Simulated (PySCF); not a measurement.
```xyz
19

O     3.1966    1.0700    0.0489
C     2.2178    0.9485   -0.6533
O     1.6482    2.0039   -1.2472
Si    1.3544   -0.7334   -0.9809
O     2.2366   -1.8461   -0.1855
Si   -0.6700   -0.9381    0.0805
F    -1.5086   -1.9600   -0.8737
Si   -0.9910   -1.6306    2.2740
O    -1.5019    0.4487   -0.0580
Si   -2.2659    1.7205   -0.7126
H     2.1302    2.8221   -1.0320
H     1.5094   -0.8922   -2.4405
H     3.1763   -1.7398   -0.0506
H     0.1804   -2.3728    2.7546
H    -1.1950   -0.5127    3.2066
H    -2.1496   -2.5186    2.4492
H    -2.9173    1.2830   -1.9438
H    -3.2190    2.1254    0.3188
H    -1.2417    2.7314   -0.9620
```

Geometry: GFN2-xTB.

Method: PySCF 2.14.0, PBE0/pcSseg-1, SCF density, gas phase, non-relativistic.

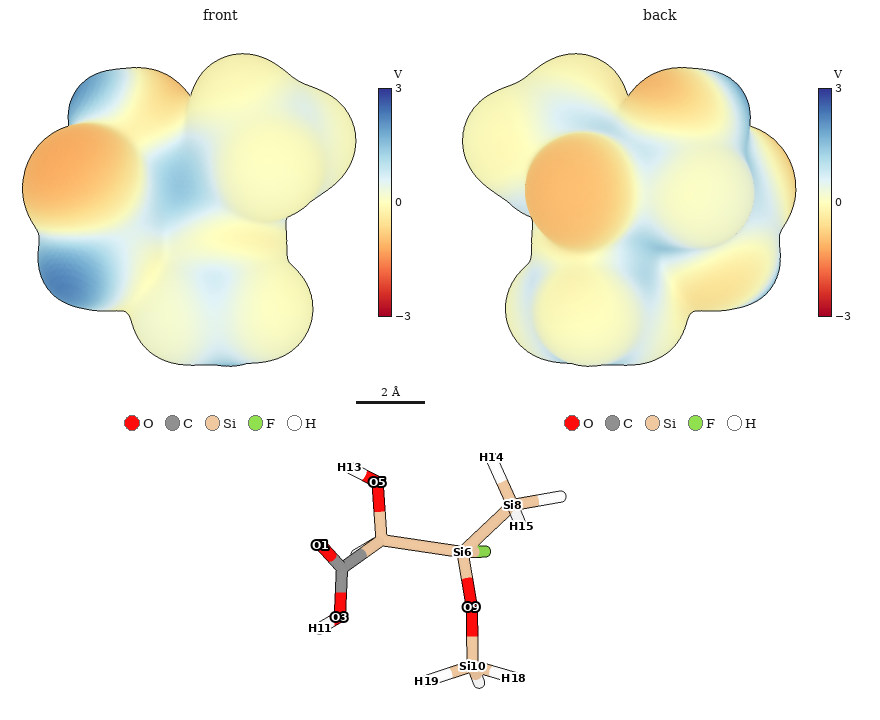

CH₉FO₄Si₄. The molecular electrostatic potential painted on the density surface at 0.001 e/bohr³, seen from the front and from behind; red is negative and blue positive. The bare structure is drawn below in the same view.

Where is the surface potential most negative and most positive?

The most negative region (about −1.2 V, or −28 kcal/mol for a unit charge) lies over O1, the most positive (about +2.1 V, or +48 kcal/mol for a unit charge) over H11. O1 is a likely acceptor of a hydrogen bond.

How polar is the molecule by this calculation?

Its dipole moment is 2.18 D.

Time and hardware: the PBE0/pcSseg-1 NMR shielding run behind this (19 atoms in its input) needed 2.4 min of wall time on one thread of Arm Neoverse N1, with a peak memory of 1.1 GiB. The host was shared with other jobs.
